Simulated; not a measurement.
# Rb2ScCuF6 (Fm-3m): converging the G0W0 gap

Wanted: a G0W0 gap for Rb2ScCuF6 (Fm-3m) that is converged in bands and cutoff, or an estimate of the limit.

Main program and level: unnamed code; G0W0 on PBE, plane waves, PAW; PAW set soft_1.

In doubt: one-shot GW on d or f shells is unsure, so the values of those runs are not to be relied on.

## (1) Starting point

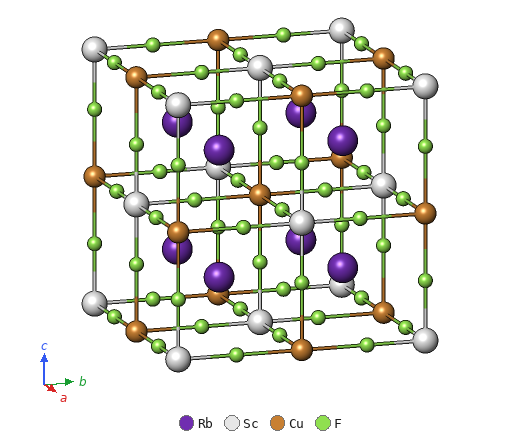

The cell as given, slightly off an axis (rubidium purple, scandium white, copper orange, fluorine green). This picture shows the conventional cell, with its axes. Some periodic images of atoms are drawn too.

The cell and positions are those that the Materials Project relaxed with its own functionals (PBE, PBE+U or r2SCAN), kept fixed.

## (2) 146 empty bands, screening to 54 eV

G0W0 replaces the xc potential by the self-energy, built once from these orbitals. Only a window of levels is corrected, while the sums run over the empty bands that the input names. This step takes PAW set soft_1 files.

File input.yaml:

```yaml
crystal:
  lattice:
    - [0.0, 4.3327955954, 4.3327955954]
    - [4.3327955954, 0.0, 4.3327955954]
    - [4.3327955954, 4.3327955954, 0.0]
  atoms:
    - { symbol: Rb, position: [0.75, 0.75, 0.75] }
    - { symbol: Rb, position: [0.25, 0.25, 0.25] }
    - { symbol: Sc, position: [0.0, 0.0, 0.0] }
    - { symbol: Cu, position: [0.5, 0.5, 0.5] }
    - { symbol: F, position: [0.76413725, 0.23586275, 0.23586275] }
    - { symbol: F, position: [0.23586275, 0.23586275, 0.76413725] }
    - { symbol: F, position: [0.23586275, 0.76413725, 0.76413725] }
    - { symbol: F, position: [0.23586275, 0.76413725, 0.23586275] }
    - { symbol: F, position: [0.76413725, 0.23586275, 0.76413725] }
    - { symbol: F, position: [0.76413725, 0.76413725, 0.23586275] }
kpoints:
  mp_grid: { grid: [4, 4, 4] }
hamiltonian:
  xc: pbe
  pseudopotentials: { kind: paw, paw: { folder: soft_1 } }
scf:
  occupations: { method: fixed }
gw:
  n_empty_bands: 146
  ecut_chi: 54
  qp_bands: [v3, c3]
  qp_kpoints: band_edges
  screening: { model: contour_deformation }
```

The run is started by

```
$ dft run input.yaml --threads 2 --pin off --max-ram 92160MiB --backend cuda --events-out ev --progress --plain --runs-dir out --devices 1 --max-vram 13GiB
```

Numbers of over 12 decimals in the logs are rounded to 6 here.

The program printed:

```text
GPUs: using 1 of 1 available (devices: 1).
Engine: dft, x86_64-unknown-linux-gnu
Pseudopotentials: kind: paw
Pseudopotential: Rb, paw, valence charge 9, recommended cutoff 420 eV (normal), soft_1/Rb.paw
Pseudopotential: Sc, paw, valence charge 11, recommended cutoff 420 eV (normal), soft_1/Sc.paw
Pseudopotential: Cu, paw, valence charge 19, recommended cutoff 420 eV (normal), soft_1/Cu.paw
Pseudopotential: F, paw, valence charge 7, recommended cutoff 420 eV (normal), soft_1/F.paw
Functional definition: PBE
  parameter kappa = 0.804
  parameter beta = 0.066725
  exchange = pbe_x(kappa = kappa, mu = beta*pi^2/3)
  correlation = pbe_c(beta = beta)
device memory: the entry about to start is reckoned to put 2.7 GiB on a device that reports 56.4 GiB free (of which the cap on the GPU budget leaves the run 13.0 GiB)
GPU FFT provider: cuFFT
GPU libraries: cuBLAS 13.8.2, cuFFT 12.4.0, cuSOLVER 12.3.4
Crystal: 10 atoms, lattice volume = 162.680 Å³
Basis set: ecut = 420 eV, 3143 PW (Γ)
Bands: 55, of which v1, the nominal top of the filled ones, is band 45 counted from 1 (44 counted from 0)
Symmetry: 48 space group operations
Space group: Fm-3m (ITA 225), of the structure as read, at distance tolerance 5.5e-5 Å
k-points: 8 of 64
Non-local potential: Rb, projectors of the file, l = 0: 3, l = 1: 2, l = 2: 2
Non-local potential: Sc, projectors of the file, l = 0: 3, l = 1: 2, l = 2: 3, l = 3: 1
Non-local potential: Cu, projectors of the file, l = 0: 3, l = 1: 2, l = 2: 3, l = 3: 1
Non-local potential: F, projectors of the file, l = 0: 2, l = 1: 2, l = 2: 1
PAW form: soft (Blöchl's): semilocal exchange-correlation on the pseudo side does not see the compensation charge
PAW one-centre angular grid: Rb, 110 points (default); XC on 64 Gauss nodes
PAW one-centre angular grid: Sc, 590 points (default); XC on 64 Gauss nodes
PAW one-centre angular grid: Cu, 590 points (default); XC on 64 Gauss nodes
PAW one-centre angular grid: F, 110 points (default); XC on 64 Gauss nodes
Initial density: superposition of atomic densities (chi_scale 0.1, normalization cell, long waves kept (reshape's long-wave potential 0.01 eV rms))
Initial wavefunctions: pseudopotential atomic-orbital guess
GPU buffer pool allocated for 91125 grid points (all kernels)
GPU transforms: local potential and band sums: pruned to the plane-wave sphere, on 45×45×45
Functional: x = pbe(κ = 0.804, μ = 0.219515), c = pbe(β = 0.066725)
SCF iter   1: F=—  HF=-20172.326273 eV  |F-HF|=—  |Δ(HF+E_count)|=         —  Δρ=2.03e-1  dr2=5.31e1  ethr=3.10e-3  ⟨swp⟩=4.4  Hψ=1370  notcnv=0  defer=52
preconditioner: auto → Resta (q_TF=auto, 2.472 Å⁻¹)  ε∞=4.8  [insulator: Δε(μ)=3.012 eV  Ē_g=12.453 eV  n_scr=50 (ndim 8)  ℏωp=24.4 eV  f_vac=0.006  ε∞_Penn≈4.8]
SCF iter   2: F=—  HF=-20160.109158 eV  |F-HF|=—  |Δ(HF+E_count)|=    1.22e1  Δρ=7.31e-2  dr2=5.29e0  ethr=3.10e-3  ⟨swp⟩=4.0  Hψ=1159  notcnv=0  defer=48
SCF iter   3: F=—  HF=-20158.367357 eV  |F-HF|=—  |Δ(HF+E_count)|=    1.74e0  Δρ=2.71e-2  dr2=1.68e0  ethr=3.10e-3  ⟨swp⟩=2.2  Hψ=910  notcnv=0  defer=56
SCF iter   4: F=—  HF=-20158.283122 eV  |F-HF|=—  |Δ(HF+E_count)|=   8.42e-2  Δρ=3.92e-2  dr2=1.30e0  ethr=1.87e-3  ⟨swp⟩=2.2  Hψ=903  notcnv=0  defer=55
SCF iter   5: F=—  HF=-20158.084380 eV  |F-HF|=—  |Δ(HF+E_count)|=   1.99e-1  Δρ=7.71e-3  dr2=1.05e-1  ethr=1.45e-3  ⟨swp⟩=2.0  Hψ=903  notcnv=0  defer=49
SCF iter   6: F=—  HF=-20158.128564 eV  |F-HF|=—  |Δ(HF+E_count)|=   4.42e-2  Δρ=4.71e-3  dr2=3.97e-2  ethr=1.16e-4  ⟨swp⟩=2.9  Hψ=886  notcnv=0  defer=57
SCF iter   7: F=—  HF=-20158.121109 eV  |F-HF|=—  |Δ(HF+E_count)|=   7.46e-3  Δρ=2.60e-3  dr2=8.99e-3  ethr=4.41e-5  ⟨swp⟩=3.0  Hψ=764  notcnv=0  defer=59
SCF iter   8: F=—  HF=-20158.120860 eV  |F-HF|=—  |Δ(HF+E_count)|=   2.49e-4  Δρ=4.46e-4  dr2=3.02e-4  ethr=9.99e-6  ⟨swp⟩=3.0  Hψ=760  notcnv=0  defer=59
SCF iter   9: F=—  HF=-20158.120925 eV  |F-HF|=—  |Δ(HF+E_count)|=   6.52e-5  Δρ=3.33e-4  dr2=1.58e-4  ethr=3.35e-7  ⟨swp⟩=2.0  Hψ=589  notcnv=0  defer=54
SCF iter  10: F=—  HF=-20158.120895 eV  |F-HF|=—  |Δ(HF+E_count)|=   3.03e-5  Δρ=1.34e-5  dr2=4.32e-7  ethr=1.76e-7  ⟨swp⟩=2.0  Hψ=600  notcnv=0  defer=55
SCF iter  11: F=-20158.120895 eV  HF=-20158.120895 eV  |F-HF|=8.07e-9  |Δ(HF+E_count)|=   1.32e-7  Δρ=3.90e-6  dr2=2.92e-8  ethr=1.11e-10  ⟨swp⟩=10.5  Hψ=1740  notcnv=0
SCF 1 converged in 11 iterations: F = -20158.120895 eV  dr2 = 2.92e-8
  greatest PAW one-centre occupation: 1.000 electrons in one spin orbital (limit 2), on the Cu atom at site 3 (counted from 0), in its partial waves of l = 0
device memory: the entry about to start is reckoned to put 3.3 GiB on a device that reports 54.3 GiB free (of which the cap on the GPU budget leaves the run 13.0 GiB)
NSCF: frozen V_eff on 8 k-points
the band table was solved once the SCF had ended and its energy, with any forces and stress, was formed, with the checks that follow a solve (1692 applications of the Hamiltonian). They found nothing against the state; the energy, forces and stress were not computed again (output.eigenvalues in the input reference)
device memory: the entry about to start is reckoned to put 2.8 GiB on a device that reports 55.1 GiB free (of which the cap on the GPU budget leaves the run 13.0 GiB)
NSCF: frozen V_eff on 8 k-points
G₀W₀ screening: q 1/8
[... further progress lines ...]
device memory: the entry about to start is reckoned to put 1.1 GiB on a device that reports 59.8 GiB free (of which the cap on the GPU budget leaves the run 13.0 GiB)
NSCF: frozen V_eff on 1 k-points
SCF converged after 11 iterations
Free energy (F): -20158.120895 eV
Harris-Foulkes:  -20158.120895 eV  (|F-HF|=8.07e-9)
Internal energy: -20158.120895 eV  (E = F + TS)
E sigma→0 (E₀):  -20158.120895 eV
Fermi energy:    6.977632 eV
--- Per-component energies (eV) ---
  E_band       = -1012.092003
  E_kinetic    = 2012.896617
  E_local      = -12180.552510  (includes V_loc(G=0)·N_el)
  E_nonlocal   = 1955.143848
  E_hartree    = 4852.685430
  E_xc         = -864.492563
  E_vxc        = -1044.523236  (∫ρ·V_xc dr)
  E_paw        = -9295.807104  (= ΣΔE_a)
  E_vpaw       = -1460.447965  (= ΣTr[D̂ρ^β])
  E_aug_tail   = 0.005352  (compensation charges beyond the density's cutoff)
  E_ewald      = -6637.999965
  E_smearing   = -0.000000  (= −TS)
  E_closure    = -0.000000  (closes the sum)
  Σ components = -20158.120895   (vs F -20158.120895, Δ=0.00e0)
--- Band table (eV; the first three rows and the last of 8) ---
  k-point 0: bands = [... 41 lower, 6.4615, 6.4615, 6.8500, 6.8500, 8.4474, 9.2664, 9.2664, 9.2664, ... 6 higher]
  k-point 1: bands = [... 41 lower, 6.4882, 6.4882, 6.9132, 6.9132, 9.0310, 9.2627, 9.2722, 9.2722, ... 6 higher]
  k-point 2: bands = [... 41 lower, 6.5135, 6.5135, 6.9776, 6.9776, 9.2720, 9.2749, 9.2749, 9.7930, ... 6 higher]
  k-point 7: bands = [... 41 lower, 6.5080, 6.5294, 6.8764, 6.9304, 9.3087, 9.3087, 9.3416, 9.3801, ... 6 higher]
--- G₀W₀: contour deformation, 7 samples at zero and on the imaginary axis and 1 off it, 64 q-points, 146 empty bands' worth ---
  eigenvalues of the whole cell's RPA ε∞ on this k-mesh (on a slab, of 1 + 4πα/V) = 2.5736, 2.5736, 2.5736; static W/v taken at q = 0 is 0.388559
  bands read: the sum over 191 bands ends inside a degenerate multiplet in 1 slot, whose members it reads at an even weight; the widest, k=2: bands 191 to 192 (counted from 1) at 1/2 each
  gw.qp_kpoints: band_edges: 8 of 8 stored k-points solved, in 1 pass; an edge of the gap read off the rows below is read off those points alone
  `?` marks the rows in doubt; gw_qp.tsv's column doubts and the gw_qp event give each row's grounds
    ik  band        ε_KS         Σx   Σc(E_QP)       V_xc       Z   E_QP_lin       E_QP  E_QP is
     0    43      6.4615   -44.6038     7.9428   -35.0714  0.6584     4.5980     4.8719  root ?
     0    44      6.8500   -46.0602     8.1426   -36.2518  0.6575     4.9400     5.1842  root ?
     0    45      6.8500   -46.0602     8.1426   -36.2518  0.6575     4.9400     5.1842  root ?
     0    46      8.4474    -7.3306    -3.5578   -12.0196  0.8372     9.6009     9.5786  root
     0    47      9.2664   -12.1082    -5.0019   -20.3580  0.7376    11.9454    12.5142  root ?
     0    48      9.2664   -12.1082    -5.0019   -20.3580  0.7376    11.9454    12.5142  root ?
     1    43      6.4882   -44.9301     8.0044   -35.3144  0.6593     4.6060     4.8770  root ?
     1    44      6.9132   -46.3729     8.1903   -36.4845  0.6612     4.9683     5.2150  root ?
     1    45      6.9132   -46.3729     8.1903   -36.4845  0.6612     4.9683     5.2150  root ?
     1    46      9.0310    -8.2638    -3.5660   -13.0615  0.8264    10.2977    10.2626  root
     1    47      9.2627   -11.7772    -5.0781   -20.1128  0.7383    11.9616    12.5202  root ?
     1    48      9.2722   -11.8750    -5.0780   -20.2098  0.7376    11.9736    12.5290  root ?
     2    43      6.5135   -45.2427     8.0662   -35.5463  0.6601     4.6132     4.8834  root ?
     2    44      6.9776   -46.7253     8.2513   -36.7413  0.6648     4.9947     5.2449  root ?
     2    45      6.9776   -46.7253     8.2513   -36.7413  0.6648     4.9947     5.2449  root ?
     2    46      9.2720   -11.5224    -5.1900   -19.9882  0.7374    11.9996    12.5479  root ?
     2    47      9.2749   -11.6216    -5.1472   -20.0364  0.7378    11.9968    12.5426  root ?
     2    48      9.2749   -11.6216    -5.1472   -20.0364  0.7378    11.9968    12.5426  root ?
     3    43      6.5038   -45.0992     8.0342   -35.4431  0.6599     4.6124     4.8819  root ?
     3    44      6.8528   -46.1103     8.1531   -36.2894  0.6575     4.9403     5.1850  root ?
     3    45      6.9367   -46.4586     8.2167   -36.5248  0.6626     4.9691     5.2195  root ?
     3    46      9.0844    -8.7525    -3.6813   -13.7886  0.8200    10.4869    10.4392  root
     3    47      9.2837   -11.8232    -5.1168   -20.2009  0.7370    11.9984    12.5446  root ?
     3    48      9.2837   -11.8232    -5.1168   -20.2009  0.7370    11.9984    12.5446  root ?
     4    43      6.5217   -45.2823     8.0645   -35.5857  0.6606     4.6212     4.8897  root ?
     4    44      6.9150   -46.4083     8.1976   -36.5113  0.6612     4.9683     5.2155  root ?
     4    45      6.9293   -46.5714     8.2664   -36.5820  0.6617     4.9518     5.2063  root ?
[...]
6    47      9.3015   -12.0728    -5.1245   -20.4533  0.7348    12.0114    12.5575  root ?
     6    48      9.3418   -11.9897    -5.2152   -20.4700  0.7331    12.0875    12.6069  root ?
     7    43      6.5294   -45.3159     8.0626   -35.6193  0.6611     4.6286     4.8953  root ?
     7    44      6.8764   -46.3816     8.2580   -36.4208  0.6582     4.9184     5.1737  root ?
     7    45      6.9304   -46.3839     8.1760   -36.5055  0.6624     4.9823     5.2279  root ?
     7    46      9.3087   -11.8560    -5.1938   -20.3188  0.7347    12.0429    12.5777  root ?
     7    47      9.3087   -11.8560    -5.1938   -20.3188  0.7347    12.0429    12.5777  root ?
     7    48      9.3416   -11.9886    -5.2152   -20.4684  0.7331    12.0872    12.6061  root ?
```

The job ended after 11 s (1 × NVIDIA H100 80GB HBM3 (shared by 6 runs) with 2 threads of AMD EPYC 7R13 (Zen 3), shared host; peak memory 1.2 GiB).

In the SCF lines HF is the Harris–Foulkes energy and dr2 the Hartree energy of the density residual, in eV; the loop may stop once dr2 is under the threshold and the program's other checks hold. Hψ counts applications of the Hamiltonian.

Numbers from this step:

```
bands summed                                 : 191
RPA ε∞ on this mesh (eigenvalues)            : 2.574, 2.574, 2.574
plane waves in the screening matrix          : 137
q-points in the mesh                         : 64
G0W0 gap on the mesh                         : 4.334 eV
k of the valence top                         : 0, 0, -0.5
k of the conduction bottom                   : 0, 0, 0
starting gap on the mesh                     : 1.470 eV
Z at the valence top                         : 0.6648
Z at the conduction bottom                   : 0.8372
least direct G0W0 gap on the computed points : 4.394 eV
```

The gap on the mesh goes from 1.47 eV to 4.33 eV, a correction of +2.86 eV. The program marks an edge row as in doubt. Between the two edge states, bare exchange in place of the xc potential would open the gap by 14.67 eV, and correlation takes back 11.81 eV.

## (3) 414 empty bands, screening to 108 eV

Another rung: the empty bands reach about as high as the screening cutoff, so the two stay in balance.

input.yaml, as its differences from that of step 2:

```diff
@@ -24,4 +24,4 @@
 gw:
-  n_empty_bands: 146
-  ecut_chi: 54
+  n_empty_bands: 414
+  ecut_chi: 108
   qp_bands: [v3, c3]
```

The program printed:

```text
GPUs: using 1 of 1 available (devices: 1).
[...]
GPU FFT provider: cuFFT
GPU libraries: cuBLAS 13.8.2, cuFFT 12.4.0, cuSOLVER 12.3.4
Crystal: 10 atoms, lattice volume = 162.680 Å³
Basis set: ecut = 420 eV, 3143 PW (Γ)
Bands: 55, of which v1, the nominal top of the filled ones, is band 45 counted from 1 (44 counted from 0)
Symmetry: 48 space group operations
[...]
k-points: 8 of 64
[...]
GPU buffer pool allocated for 91125 grid points (all kernels)
[...]
SCF iter   1: F=—  HF=-20172.326273 eV  |F-HF|=—  |Δ(HF+E_count)|=         —  Δρ=2.03e-1  dr2=5.31e1  ethr=3.10e-3  ⟨swp⟩=4.4  Hψ=1370  notcnv=0  defer=52
[...]
SCF iter  11: F=-20158.120895 eV  HF=-20158.120895 eV  |F-HF|=8.07e-9  |Δ(HF+E_count)|=   1.32e-7  Δρ=3.90e-6  dr2=2.92e-8  ethr=1.11e-10  ⟨swp⟩=10.5  Hψ=1740  notcnv=0
SCF 1 converged in 11 iterations: F = -20158.120895 eV  dr2 = 2.92e-8
[...]
NSCF: frozen V_eff on 8 k-points
[...]
WARN: eigensolver did not converge (k=6): 1 band(s) unlocked after 6 eigensolves, warm-restarted (20 sweeps on the last) at ethr=1.14e-11 eV (storage-precision floor; scheduled 1.00e-12 eV) (lowest unlocked band 462, counted from 0; max residual 9.67e-3 eV among the unlocked bands, 9.67e-3 eV over every band; other slots of this pass that fall short are told together in one closing line; warning suppressed until the next SCF loop or pass starts)
G₀W₀ screening: q 1/8
[... further progress lines ...]
[...]
SCF converged after 11 iterations
Free energy (F): -20158.120895 eV
[...]
0    44      6.8500   -46.0602     8.5534   -36.2518  0.6506     5.4235     5.5949  root ?
     0    45      6.8500   -46.0602     8.5534   -36.2518  0.6506     5.4235     5.5949  root ?
     0    46      8.4474    -7.3306    -3.6802   -12.0196  0.8345     9.4728     9.4562  root
     0    47      9.2664   -12.1082    -6.2618   -20.3580  0.7330    11.5488    11.2543  root ?
     0    48      9.2664   -12.1082    -6.2618   -20.3580  0.7330    11.5488    11.2543  root ?
     1    43      6.4882   -44.9301     8.3109   -35.3144  0.6518     5.0295     5.1834  root ?
     1    44      6.9132   -46.3729     8.6044   -36.4845  0.6542     5.4641     5.6292  root ?
     1    45      6.9132   -46.3729     8.6044   -36.4845  0.6542     5.4641     5.6292  root ?
     1    46      9.0310    -8.2638    -3.6977   -13.0615  0.8233    10.1568    10.1310  root
[...]
3    46      9.0844    -8.7525    -3.8347   -13.7886  0.8166    10.3196    10.2858  root
[...]
6    43      6.5294   -45.3173     8.3797   -35.6203  0.6536     5.0599     5.2121  root * ?
     6    44      6.8552   -46.1521     8.5736   -36.3205  0.6506     5.4257     5.5972  root * ?
     6    45      6.8833   -46.4487     8.7102   -36.4480  0.6516     5.4121     5.5928  root * ?
     6    46      9.1652    -9.4055    -4.6404   -15.6167  0.7984    10.8285    10.7358  root *
     6    47      9.3015   -12.0728    -5.2526   -20.4533  0.7301    11.6074    12.4294  root * ?
     6    48      9.3418   -11.9897    -5.3573   -20.4700  0.7283    11.6784    12.4648  root * ?
[...]
7    45      6.9304   -46.3839     8.5899   -36.5055  0.6554     5.4799     5.6418  root ?
     7    46      9.3087   -11.8560    -5.3305   -20.3188  0.7300    11.6326    12.4410  root ?
     7    47      9.3087   -11.8560    -5.3305   -20.3188  0.7300    11.6326    12.4410  root ?
     7    48      9.3416   -11.9886    -5.3571   -20.4684  0.7283    11.6781    12.4643  root ?
[key lines of the parts left out:]
Fermi energy:    6.977632 eV
```

Run time: 23 s. Hardware: 1 × NVIDIA H100 80GB HBM3 (shared by 6 runs) with 2 threads; peak memory 1.6 GiB; 33 s of CPU time.

This step gave:

- bands summed: 459
- RPA ε∞ on this mesh (eigenvalues): 2.569, 2.569, 2.569
- plane waves in the screening matrix: 411
- q-points in the mesh: 64
- G0W0 gap on the mesh: 3.792 eV
- k of the valence top: 0, 0, -0.5
- k of the conduction bottom: 0, 0, 0
- starting gap on the mesh: 1.470 eV
- Z at the valence top: 0.6577
- Z at the conduction bottom: 0.8345
- least direct G0W0 gap on the computed points: 3.861 eV

Against the run with 4×4×4 mesh, 146 empty bands, screening to 54 eV, PAW set soft_1 files, the gap moves by −0.54 eV.

## (4) 892 empty bands, screening to 180 eV

input.yaml, as its differences from that of step 3:

```diff
@@ -24,4 +24,4 @@
 gw:
-  n_empty_bands: 414
-  ecut_chi: 108
+  n_empty_bands: 892
+  ecut_chi: 180.0
   qp_bands: [v3, c3]
```

The program printed:

```text
GPUs: using 1 of 1 available (devices: 1).
[...]
GPU FFT provider: cuFFT
GPU libraries: cuBLAS 13.8.2, cuFFT 12.4.0, cuSOLVER 12.3.4
Crystal: 10 atoms, lattice volume = 162.680 Å³
Basis set: ecut = 420 eV, 3143 PW (Γ)
Bands: 55, of which v1, the nominal top of the filled ones, is band 45 counted from 1 (44 counted from 0)
Symmetry: 48 space group operations
[...]
k-points: 8 of 64
[...]
6    46      9.1652    -9.4055    -4.7412   -15.6167  0.7968    10.7043    10.6352  root
[...]
7    45      6.9304   -46.3839     8.6137   -36.5055  0.6533     5.5104     5.6656  root ?
     7    46      9.3087   -11.8560    -6.5818   -20.3188  0.7285    11.4449    11.1897  root ?
     7    47      9.3087   -11.8560    -6.5818   -20.3188  0.7285    11.4449    11.1897  root ?
     7    48      9.3416   -11.9886    -6.5987   -20.4684  0.7267    11.4881    11.2226  root ?
[key lines of the parts left out:]
SCF converged after 11 iterations
Free energy (F): -20158.120895 eV
Fermi energy:    6.977632 eV
```

It took 41 s on 1 × NVIDIA H100 80GB HBM3 (shared by 6 runs) with 2 threads; peak memory 2.7 GiB.

This step gave:

| Quantity | Value |
| --- | --- |
| bands summed | 937 |
| RPA ε∞ on this mesh (eigenvalues) | 2.558, 2.558, 2.558 |
| plane waves in the screening matrix | 893 |
| G0W0 gap on the mesh | 3.725 eV |
| k of the valence top | 0, 0, -0.5 |
| k of the conduction bottom | 0, 0, 0 |
| starting gap on the mesh | 1.470 eV |
| least direct G0W0 gap on the computed points | 3.796 eV |

Against the run with 4×4×4 mesh, 414 empty bands, screening to 108 eV, PAW set soft_1 files, the gap moves by −0.07 eV.

(Part 1 of 2 ends here.)

[Paths, hosts, dates, memory and timing lines, banners, echoed tables and standing remarks are left out of the program output.]

[Logs are printed without paths, hosts, clocks, repeated set-up lines and the standing remarks that a program may print on its own settings, such as how far it seeks lower states.]

[Runs of the session that timed out or met a known fault of the program may be left out.]

[Cells called generated may have been cut or substituted from an entry of the Crystallography Open Database or the Materials Project.]

[Hosts, paths, dates, database ids (printed as entryN), source tags and the programs' standing remarks are cut or masked in the printed files.]
